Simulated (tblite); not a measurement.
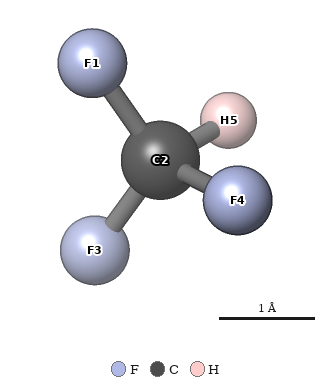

The structure (ball-and-stick view, seen at a tilt; atoms are numbered from 1 in the order of the input).

Frequency calculation of CHF3 (charge +1)

CHF3, charge +1, multiplicity 2, computed with GFN2-xTB harmonic vibrations, gas phase (tblite 0.8.0).

## The input
```
{"job": {"kind": "ir", "xc": "GFN2-xTB", "basis": "xTB"}, "charge": 1, "multiplicity": 2}
F      1.111994    -0.612657    -0.360193
C      0.006167    -0.000857    -0.055026
F     -1.062267    -0.696322    -0.310525
F     -0.050852     1.222927    -0.490183
H      0.029445     0.098320     1.147187
```

The first line tells a small driver script what to run in tblite; the rest is the geometry in Å.

Run on 1 CPU thread, shared host.

Launched with:
```bash
OMP_NUM_THREADS=1 python <driver script> task.json out
```

## The program's output
```
mode    cm-1     km/mol
  1     445.7     32.40
  2     445.8     32.39
  3     615.5     62.36
  4     917.0     53.15
  5     917.3     53.31
  6     935.3     11.75
  7    1165.6    183.09
  8    1165.9    182.89
  9    1941.4    288.27
ZPE 51.138  H(298)-E 63.349  G(298)-E -16.704 kJ/mol  S 268.50 J/(mol K)
```

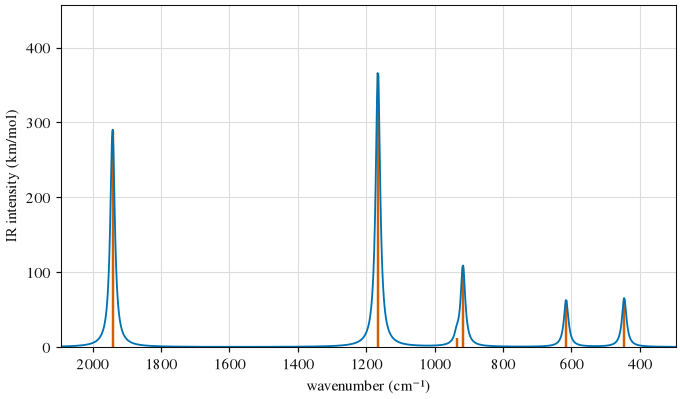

Harmonic infrared spectrum, unscaled: sticks (degenerate modes added up, dark ones marked on the axis) with a Lorentzian envelope of 16 cm⁻¹ full width, scaled to the tallest stick. 9 modes from 446 to 1941 cm⁻¹, none imaginary. The strongest line is at 1166 cm⁻¹ (366 km/mol). All modes, in cm⁻¹ (km/mol): 446 (32), 446 (32), 616 (62), 917 (53), 917 (53), 935 (11.8), 1166 (183), 1166 (183), 1941 (288).

## Summary

- outcome: converged
- total energy: −440.2084 eV
- zero-point energy: 12.2220 kcal/mol
- peak memory: 0.32 GiB

Time and hardware: the GFN2-xTB harmonic vibrations run behind this (5 atoms in its input) took 0.09 s of wall time on one thread of Arm Neoverse V1. The machine was shared, so the time is rough.
